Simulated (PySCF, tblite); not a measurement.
# CH₂S− (doublet): changes of charge

Wanted: changes of charge for CH₂S− (doublet) (`[CH2][S-]`).

Computed with tblite 0.8.0 and PySCF 2.14.0 and routines of our own; the level stands in each step. Atoms count from 0.

### 1 The starting structure

4 atoms, charge -1, multiplicity 2; geometry from: start built from the parent or by distance geometry.

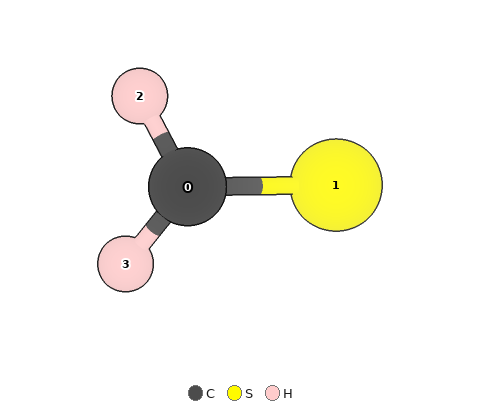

The starting geometry (carbon dark grey, sulfur yellow, hydrogen pink).

### 2 Optimising the geometry with GFN2-xTB

What the job is given:

```
{"job": {"kind": "relax", "xc": "GFN2-xTB", "basis": "xTB"}, "charge": -1, "multiplicity": 2}
C     -0.173200    -0.017200     0.302400
S      1.526100    -0.019700    -0.090600
H     -0.610300     0.910200    -0.113400
H     -0.722100    -0.863700    -0.144200
```

Started as:

```bash
OMP_NUM_THREADS=1 python redox_run.py task.json out
```

The driver reads the jobs from task.json and runs them one after another.

Output:

```text
step      E/eV     max force
  0    -177.77426    1.420
  1    -177.80964    1.019
  2    -177.86382    0.593
  3    -177.88273    0.515
  4    -177.89580    0.156
  5    -177.89642    0.059
  6    -177.89656    0.049
  7    -177.89675    0.031
  8    -177.89679    0.021
  9    -177.89681    0.009
```

Along the way:

```tsv
step	energy from step 0 (eV)	largest force (eV/Å)
0	0.0000	1.4197
1	-0.0354	1.0195
2	-0.0896	0.5925
3	-0.1085	0.5153
4	-0.1215	0.1560
5	-0.1222	0.0590
6	-0.1223	0.0491
7	-0.1225	0.0315
8	-0.1225	0.0206
9	-0.1225	0.0086
```

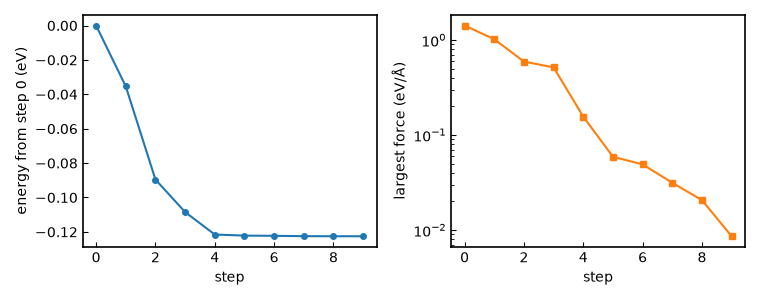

Energy and force, step by step.

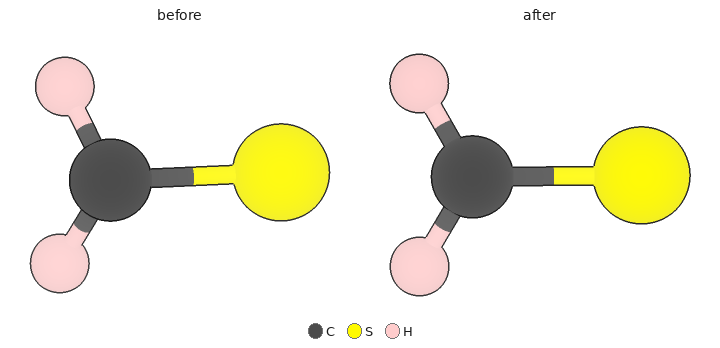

The geometry before (left) and after (right).

Close pairs (by a distance rule), those that changed most:

```tsv
bond	before (Å)	after (Å)	change (Å)
C0–S1	1.744	1.702	-0.042
C0–H2	1.106	1.089	-0.017
C0–H3	1.103	1.089	-0.015
```

The final coordinates are the input of the step that follows.

### 3 Infrared spectrum with GFN2-xTB

What the job is given:

```
{"job": {"kind": "ir", "xc": "GFN2-xTB", "basis": "xTB"}, "charge": -1, "multiplicity": 2}
C     -0.148706     0.004314     0.154393
S      1.539526    -0.048045    -0.052494
H     -0.655134     0.945241    -0.054866
H     -0.715218    -0.891965    -0.092741
```

Output:

```text
mode    cm-1     km/mol
  1     541.8     23.78
  2     911.8      6.22
  3     959.3      2.14
  4    1411.6     84.51
  5    2893.2    209.39
  6    2912.9    177.12
ZPE 57.604  H(298)-E 68.299  G(298)-E -4.953 kJ/mol  S 245.69 J/(mol K)
```

The strongest bands and the atoms that carry them (share of the mass-weighted mode):

```tsv
cm⁻¹	km/mol	atoms
542	23.8	H2 38 %, H3 38 %, C0 24 %
912	6.2	C0 59 %, S1 30 %
959	2.1	H3 43 %, H2 42 %, C0 13 %
1412	84.5	H3 45 %, H2 45 %
2893	209.4	H2 48 %, H3 42 %, C0 10 %
2913	177.1	H3 52 %, H2 45 %
```

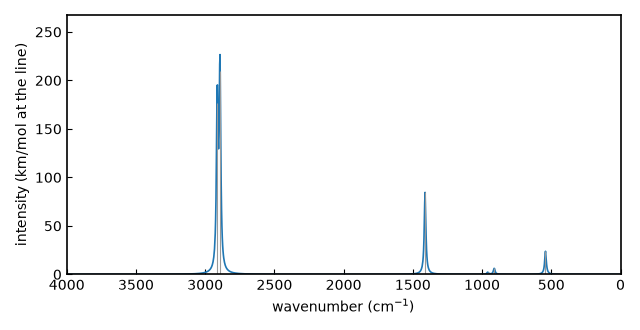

The infrared spectrum from these modes, unscaled. Lines are broadened to a width of 14 cm⁻¹ (Lorentzian).

### 4 Optimising the geometry at PBE0-D3(BJ)/ma-def2-SVP

What the job is given:

```
{"job": {"xc": "PBE0", "basis": "ma-def2-SVP", "d3": "d3bj", "grid": 1, "kind": "geom"}, "charge": -1, "multiplicity": 2}
C     -0.148706     0.004314     0.154393
S      1.539526    -0.048045    -0.052494
H     -0.655134     0.945241    -0.054866
H     -0.715218    -0.891965    -0.092741
```

Output:

```text
step   0  E = -437.14363922  max force = 0.013144
step   1  E = -437.14531981  max force = 0.008686
step   2  E = -437.14558018  max force = 0.002698
step   3  E = -437.14555045  max force = 0.003136
step   4  E = -437.14565643  max force = 0.000199
step   5  E = -437.14565673  max force = 0.000120
optimisation converged
```

It took 3.4 s on 1 thread of Arm Neoverse V2, shared host.

Along the way:

```tsv
step	energy from step 0 (eV)	largest force component (eV/Å)
0	0.0000	0.6759
1	-0.0457	0.4467
2	-0.0528	0.1387
3	-0.0520	0.1613
4	-0.0549	0.0102
5	-0.0549	0.0062
```

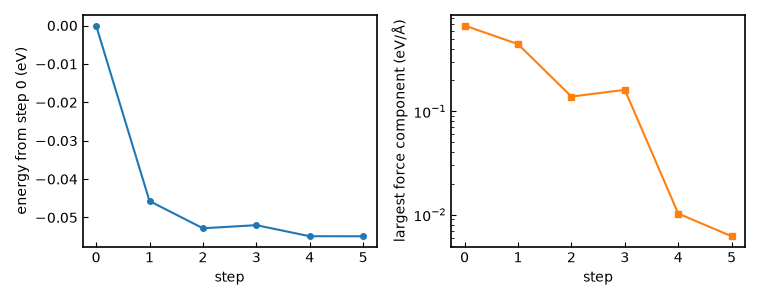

Energy and largest force along the relaxation.

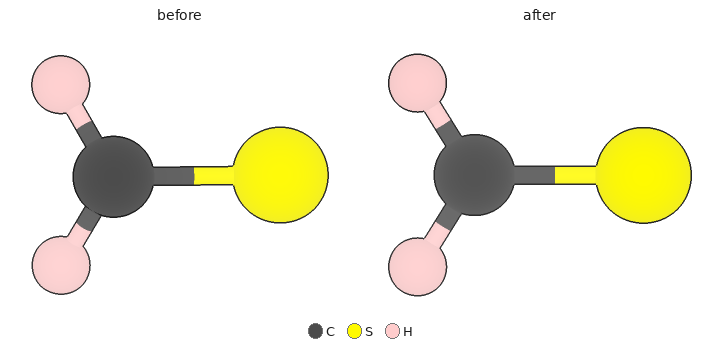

The geometry before (left) and after (right).

Close pairs (by a distance rule), those that changed most:

```tsv
bond	before (Å)	after (Å)	change (Å)
C0–S1	1.702	1.714	+0.012
C0–H3	1.089	1.100	+0.011
C0–H2	1.089	1.100	+0.011
```

The next job starts from the end point, and lists it.

```tsv
at the end point	value
point group (found at 0.08 Å tolerance)	C2v
rotational constants (GHz, main isotopes)	286.7, 15.774, 14.951
⟨S²⟩	0.756
```

### 5 Harmonic vibrations (CH2S− (doublet)): PBE0-D3(BJ)/ma-def2-SVP

What the job is given:

```
{"job": {"xc": "PBE0", "basis": "ma-def2-SVP", "d3": "d3bj", "grid": 2, "kind": "hessian"}, "charge": -1, "multiplicity": 2}
C     -0.134305     0.007433    -0.014755
S      1.578194    -0.051895     0.008676
H     -0.680314     0.961857    -0.001262
H     -0.744523    -0.907025    -0.040139
```

Output:

```text
coarse grid: 3952 points
cycle   1  E = -437.0539663801  dE = -4.379e-02  |g| = 2.369e-01  |ddm| = 1.494e+00
cycle   2  E = -437.0450234661  dE =  8.943e-03  |g| = 2.946e-01  |ddm| = 1.121e+00
cycle   3  E = -437.1037020676  dE = -5.868e-02  |g| = 1.626e-02  |ddm| = 5.397e-01
cycle   4  E = -437.1037012373  dE =  8.303e-07  |g| = 1.852e-02  |ddm| = 4.961e-02
cycle   5  E = -437.1039078714  dE = -2.066e-04  |g| = 2.914e-03  |ddm| = 2.560e-02
cycle   6  E = -437.1039160159  dE = -8.145e-06  |g| = 1.039e-03  |ddm| = 5.890e-03
final grid: 33704 points
cycle   7  E = -437.1456621220  dE = -5.888e-06  |g| = 3.262e-03  |ddm| = 1.250e-02
cycle   8  E = -437.1456527968  dE =  9.325e-06  |g| = 5.161e-03  |ddm| = 9.390e-03
cycle   9  E = -437.1456683924  dE = -1.560e-05  |g| = 3.167e-04  |ddm| = 6.019e-03
cycle  10  E = -437.1456684827  dE = -9.022e-08  |g| = 1.458e-04  |ddm| = 8.302e-04
cycle  11  E = -437.1456685139  dE = -3.126e-08  |g| = 5.461e-05  |ddm| = 4.682e-04
cycle  12  E = -437.1456685196  dE = -5.702e-09  |g| = 1.665e-05  |ddm| = 2.281e-04
cycle  13  E = -437.1456685199  dE = -3.182e-10  |g| = 6.033e-06  |ddm| = 5.222e-05
cycle  14  E = -437.1456685200  dE = -3.718e-11  |g| = 1.250e-06  |ddm| = 1.437e-05
converged SCF energy = -437.1456685200

mode    cm-1
  1     298.2
  2     884.9
  3     925.9
  4    1397.1
  5    3073.2
  6    3163.3
ZPE 58.273  H(298)-E 69.597  G(298)-E -3.075 kJ/mol  S 243.74 J/(mol K)
```

Run time: 10 s. Hardware: 1 thread of Arm Neoverse V2, shared host; peak memory 0.6 GiB.

Zero-point energy 58.27 kJ/mol (xTB gave 57.60).

### 6 Single point (CH₂S− (doublet)): wB97X-D3(BJ)/ma-def2-TZVP

Geometry: PBE0-D3(BJ)/ma-def2-SVP.

What the job is given:

```
{"job": {"kind": "sp", "xc": "wB97X", "basis": "ma-def2-TZVP", "d3": "d3bj", "grid": 2}, "charge": -1, "multiplicity": 2}
C     -0.134305     0.007433    -0.014755
S      1.578194    -0.051895     0.008676
H     -0.680314     0.961857    -0.001262
H     -0.744523    -0.907025    -0.040139
```

Output:

```text
coarse grid: 3952 points
cycle   1  E = -437.4862200251  dE = -9.032e-02  |g| = 2.369e-01  |ddm| = 1.046e+00
cycle   2  E = -437.5197295125  dE = -3.351e-02  |g| = 1.890e-01  |ddm| = 6.605e-01
cycle   3  E = -437.5366278368  dE = -1.690e-02  |g| = 2.491e-02  |ddm| = 2.021e-01
cycle   4  E = -437.5370038325  dE = -3.760e-04  |g| = 1.209e-02  |ddm| = 3.901e-02
cycle   5  E = -437.5371179876  dE = -1.142e-04  |g| = 5.119e-03  |ddm| = 2.514e-02
cycle   6  E = -437.5371501547  dE = -3.217e-05  |g| = 1.656e-03  |ddm| = 1.197e-02
cycle   7  E = -437.5371578601  dE = -7.705e-06  |g| = 6.671e-04  |ddm| = 7.070e-03
final grid: 33704 points
cycle   8  E = -437.5381824401  dE = -1.103e-05  |g| = 1.627e-03  |ddm| = 8.274e-03
cycle   9  E = -437.5381832876  dE = -8.475e-07  |g| = 1.549e-03  |ddm| = 2.040e-03
cycle  10  E = -437.5381843985  dE = -1.111e-06  |g| = 2.517e-04  |ddm| = 1.199e-03
cycle  11  E = -437.5381846062  dE = -2.077e-07  |g| = 1.837e-04  |ddm| = 7.017e-04
cycle  12  E = -437.5381847031  dE = -9.683e-08  |g| = 8.298e-05  |ddm| = 5.103e-04
cycle  13  E = -437.5381847390  dE = -3.595e-08  |g| = 2.423e-05  |ddm| = 4.532e-04
cycle  14  E = -437.5381847415  dE = -2.489e-09  |g| = 9.680e-06  |ddm| = 1.117e-04
converged SCF energy = -437.5381847415
```

Wall time 1.5 s (1 thread of Arm Neoverse V2, shared host).

### 7 Single point (CH₂S): wB97X-D3(BJ)/ma-def2-TZVP

Geometry: PBE0-D3(BJ)/ma-def2-SVP, that of another charge or spin state.

What the job is given:

```
{"job": {"kind": "sp", "xc": "wB97X", "basis": "ma-def2-TZVP", "d3": "d3bj", "grid": 2}, "charge": 0, "multiplicity": 1}
C     -0.134305     0.007433    -0.014755
S      1.578194    -0.051895     0.008676
H     -0.680314     0.961857    -0.001262
H     -0.744523    -0.907025    -0.040139
```

Output:

```text
coarse grid: 3952 points
cycle   1  E = -437.4377510239  dE = -4.185e-02  |g| = 4.315e-01  |ddm| = 1.368e+00
cycle   2  E = -437.4002208057  dE =  3.753e-02  |g| = 6.484e-01  |ddm| = 7.717e-01
cycle   3  E = -437.5054343458  dE = -1.052e-01  |g| = 4.938e-02  |ddm| = 3.982e-01
cycle   4  E = -437.5062788413  dE = -8.445e-04  |g| = 1.173e-02  |ddm| = 6.635e-02
cycle   5  E = -437.5063723329  dE = -9.349e-05  |g| = 4.707e-03  |ddm| = 2.600e-02
cycle   6  E = -437.5063894306  dE = -1.710e-05  |g| = 1.605e-03  |ddm| = 1.421e-02
cycle   7  E = -437.5063910926  dE = -1.662e-06  |g| = 5.363e-04  |ddm| = 3.874e-03
final grid: 33704 points
cycle   8  E = -437.5072183950  dE = -9.125e-06  |g| = 2.961e-03  |ddm| = 1.144e-02
cycle   9  E = -437.5072174602  dE =  9.347e-07  |g| = 3.669e-03  |ddm| = 3.847e-03
cycle  10  E = -437.5072207166  dE = -3.256e-06  |g| = 1.546e-04  |ddm| = 2.337e-03
cycle  11  E = -437.5072207315  dE = -1.497e-08  |g| = 1.004e-04  |ddm| = 2.993e-04
cycle  12  E = -437.5072207363  dE = -4.747e-09  |g| = 3.307e-05  |ddm| = 1.463e-04
converged SCF energy = -437.5072207363
```

Wall time 0.67 s (1 thread of Arm Neoverse V2, shared host).

### 8 Optimising the geometry with GFN2-xTB

This step treats CH₂S, `C=S`.

What the job is given:

```
{"job": {"kind": "relax", "xc": "GFN2-xTB", "basis": "xTB"}, "charge": 0, "multiplicity": 1}
C     -0.118100     0.001300    -0.020000
S      1.567500    -0.043200    -0.014300
H     -0.662900     0.954200     0.001900
H     -0.747000    -0.892400    -0.060700
```

Output:

```text
step      E/eV     max force
  0    -172.64559    2.965
  1    -172.76194    0.718
  2    -172.78039    0.518
  3    -172.78529    0.179
  4    -172.78625    0.153
  5    -172.78818    0.015
  6    -172.78818    0.009
```

The steps of the relaxation:

```tsv
step	energy from step 0 (eV)	largest force (eV/Å)
0	0.0000	2.9650
1	-0.1164	0.7184
2	-0.1348	0.5179
3	-0.1397	0.1794
4	-0.1407	0.1535
5	-0.1426	0.0146
6	-0.1426	0.0091
```

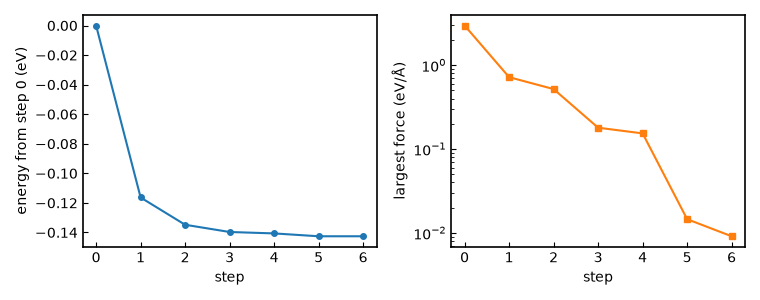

Energy and largest force along the relaxation.

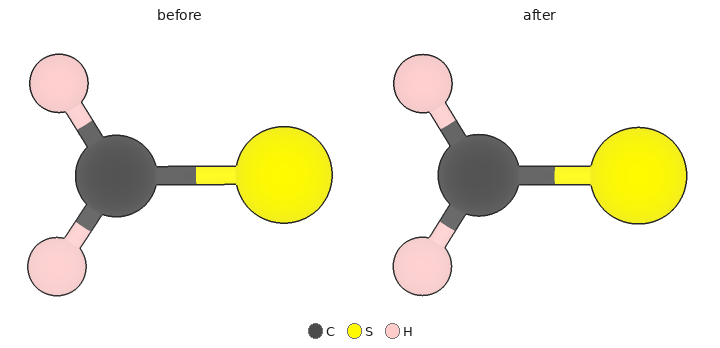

Before and after, at one scale.

Close pairs (by a distance rule), those that changed most:

```tsv
bond	before (Å)	after (Å)	change (Å)
C0–S1	1.686	1.605	-0.081
C0–H2	1.098	1.082	-0.016
C0–H3	1.094	1.082	-0.011
```

The next job starts from the end point, and lists it.

### 9 Infrared spectrum with GFN2-xTB

What the job is given:

```
{"job": {"kind": "ir", "xc": "GFN2-xTB", "basis": "xTB"}, "charge": 0, "multiplicity": 1}
C     -0.108196     0.008724    -0.024172
S      1.496030    -0.048981    -0.013850
H     -0.639390     0.951136     0.003622
H     -0.708923    -0.890964    -0.058789
```

Output:

```text
mode    cm-1     km/mol
  1     889.3     10.55
  2     958.0      0.06
  3    1116.7      0.27
  4    1402.6      8.32
  5    3017.7      7.87
  6    3032.0      6.72
ZPE 62.303  H(298)-E 72.561  G(298)-E 3.681 kJ/mol  S 231.03 J/(mol K)
```

Which atoms move in the most intense modes:

```tsv
cm⁻¹	km/mol	atoms
889	10.6	H3 38 %, H2 38 %, C0 23 %
958	0.1	H3 41 %, H2 41 %, C0 16 %
1117	0.3	C0 54 %, S1 30 %
1403	8.3	H2 42 %, H3 42 %, C0 16 %
3018	7.9	H3 55 %, H2 41 %
3032	6.7	H2 52 %, H3 38 %, C0 10 %
```

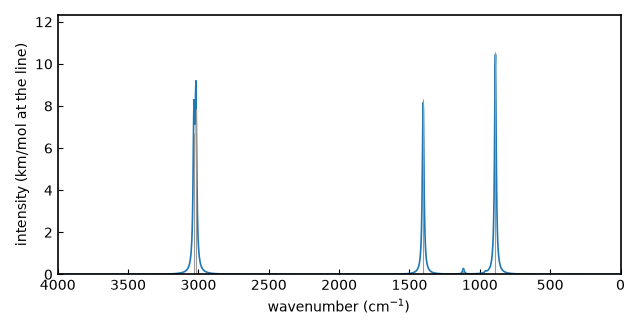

The infrared spectrum from these modes, unscaled. Lines are broadened to a width of 14 cm⁻¹ (Lorentzian).

### 10 Optimising the geometry at PBE0-D3(BJ)/ma-def2-SVP

This step treats CH2S, `C=S`.

What the job is given:

```
{"job": {"xc": "PBE0", "basis": "ma-def2-SVP", "d3": "d3bj", "grid": 1, "kind": "geom"}, "charge": 0, "multiplicity": 1}
C     -0.108196     0.008724    -0.024172
S      1.496030    -0.048981    -0.013850
H     -0.639390     0.951136     0.003622
H     -0.708923    -0.890964    -0.058789
```

Output:

```text
step   0  E = -437.12139734  max force = 0.011074
step   1  E = -437.12186335  max force = 0.002569
step   2  E = -437.12186935  max force = 0.000062
optimisation converged
```

Wall time 0.99 s (1 thread of Arm Neoverse V2, shared host).

Relaxation path:

```tsv
step	energy from step 0 (eV)	largest force component (eV/Å)
0	0.0000	0.5694
1	-0.0127	0.1321
2	-0.0128	0.0032
```

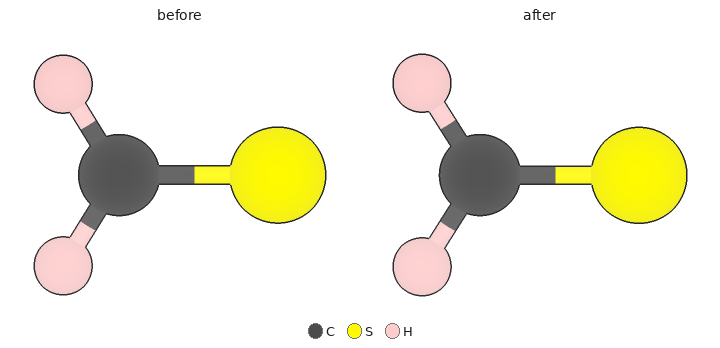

The geometry before (left) and after (right).

Distances of close pairs at the start and the end, largest changes first:

```tsv
bond	before (Å)	after (Å)	change (Å)
C0–H2	1.082	1.101	+0.019
C0–H3	1.082	1.101	+0.018
C0–S1	1.605	1.609	+0.003
```

The final coordinates are the input of the step that follows.

```tsv
at the end point	value
point group (found at 0.08 Å tolerance)	C2v
rotational constants (GHz, main isotopes)	288.9, 17.720, 16.696
dipole moment (D)	1.85
```

### 11 Harmonic vibrations (CH₂S, C=S): PBE0-D3(BJ)/ma-def2-SVP

What the job is given:

```
{"job": {"xc": "PBE0", "basis": "ma-def2-SVP", "d3": "d3bj", "grid": 2, "kind": "hessian"}, "charge": 0, "multiplicity": 1}
C     -0.098999     0.009012    -0.023959
S      1.508454    -0.051249    -0.013755
H     -0.650203     0.961360     0.003178
H     -0.719452    -0.899501    -0.058535
```

Output:

```text
coarse grid: 3952 points
cycle   1  E = -437.0689230254  dE =  6.692e-02  |g| = 1.715e-01  |ddm| = 2.095e+00
cycle   2  E = -437.0427985981  dE =  2.612e-02  |g| = 3.485e-01  |ddm| = 6.572e-01
cycle   3  E = -437.0803132664  dE = -3.751e-02  |g| = 3.172e-02  |ddm| = 3.931e-01
cycle   4  E = -437.0805833934  dE = -2.701e-04  |g| = 1.226e-02  |ddm| = 5.087e-02
cycle   5  E = -437.0806249935  dE = -4.160e-05  |g| = 6.780e-04  |ddm| = 1.437e-02
cycle   6  E = -437.0806250978  dE = -1.043e-07  |g| = 3.732e-04  |ddm| = 1.457e-03
final grid: 33704 points
cycle   7  E = -437.1218613270  dE =  4.264e-06  |g| = 7.639e-03  |ddm| = 1.837e-02
cycle   8  E = -437.1218052688  dE =  5.606e-05  |g| = 1.560e-02  |ddm| = 2.249e-02
cycle   9  E = -437.1218779295  dE = -7.266e-05  |g| = 4.202e-04  |ddm| = 1.626e-02
cycle  10  E = -437.1218779917  dE = -6.222e-08  |g| = 5.130e-05  |ddm| = 6.559e-04
cycle  11  E = -437.1218779924  dE = -6.884e-10  |g| = 2.094e-05  |ddm| = 8.111e-05
cycle  12  E = -437.1218779925  dE = -1.424e-10  |g| = 3.942e-06  |ddm| = 3.824e-05
cycle  13  E = -437.1218779925  dE = -3.126e-12  |g| = 5.472e-07  |ddm| = 4.705e-06
converged SCF energy = -437.1218779925

mode    cm-1
  1     996.4
  2    1023.6
  3    1116.5
  4    1474.9
  5    3089.3
  6    3191.5
ZPE 65.150  H(298)-E 75.328  G(298)-E 6.502 kJ/mol  S 230.84 J/(mol K)
```

Wall time 5.1 s (1 thread of Arm Neoverse V2, shared host); peak memory 0.59 GiB.

Zero-point energy 65.15 kJ/mol (xTB gave 62.30).

### 12 Single point (CH2S− (doublet)): wB97X-D3(BJ)/ma-def2-TZVP

Geometry: PBE0-D3(BJ)/ma-def2-SVP, that of another charge or spin state.

What the job is given:

```
{"job": {"kind": "sp", "xc": "wB97X", "basis": "ma-def2-TZVP", "d3": "d3bj", "grid": 2}, "charge": -1, "multiplicity": 2}
C     -0.098999     0.009012    -0.023959
S      1.508454    -0.051249    -0.013755
H     -0.650203     0.961360     0.003178
H     -0.719452    -0.899501    -0.058535
```

Output:

```text
coarse grid: 3952 points
cycle   1  E = -437.4820779667  dE =  6.588e-02  |g| = 2.344e-01  |ddm| = 1.088e+00
cycle   2  E = -437.5170481105  dE = -3.497e-02  |g| = 1.785e-01  |ddm| = 7.190e-01
cycle   3  E = -437.5317776490  dE = -1.473e-02  |g| = 2.053e-02  |ddm| = 1.984e-01
cycle   4  E = -437.5321305404  dE = -3.529e-04  |g| = 6.926e-03  |ddm| = 4.854e-02
cycle   5  E = -437.5322186655  dE = -8.813e-05  |g| = 2.880e-03  |ddm| = 3.284e-02
cycle   6  E = -437.5322348831  dE = -1.622e-05  |g| = 2.050e-03  |ddm| = 9.769e-03
cycle   7  E = -437.5322428033  dE = -7.920e-06  |g| = 7.119e-04  |ddm| = 8.001e-03
final grid: 33704 points
cycle   8  E = -437.5328029549  dE = -1.211e-05  |g| = 1.509e-03  |ddm| = 9.727e-03
cycle   9  E = -437.5328038959  dE = -9.410e-07  |g| = 1.285e-03  |ddm| = 1.878e-03
cycle  10  E = -437.5328046468  dE = -7.509e-07  |g| = 2.455e-04  |ddm| = 1.130e-03
cycle  11  E = -437.5328048459  dE = -1.991e-07  |g| = 1.820e-04  |ddm| = 7.248e-04
cycle  12  E = -437.5328049382  dE = -9.230e-08  |g| = 7.981e-05  |ddm| = 5.714e-04
cycle  13  E = -437.5328049709  dE = -3.274e-08  |g| = 1.883e-05  |ddm| = 5.034e-04
cycle  14  E = -437.5328049723  dE = -1.378e-09  |g| = 7.253e-06  |ddm| = 9.845e-05
converged SCF energy = -437.5328049723
```

It took 1.5 s on 1 thread of Arm Neoverse V2, shared host.

[end of part 1 of 3]
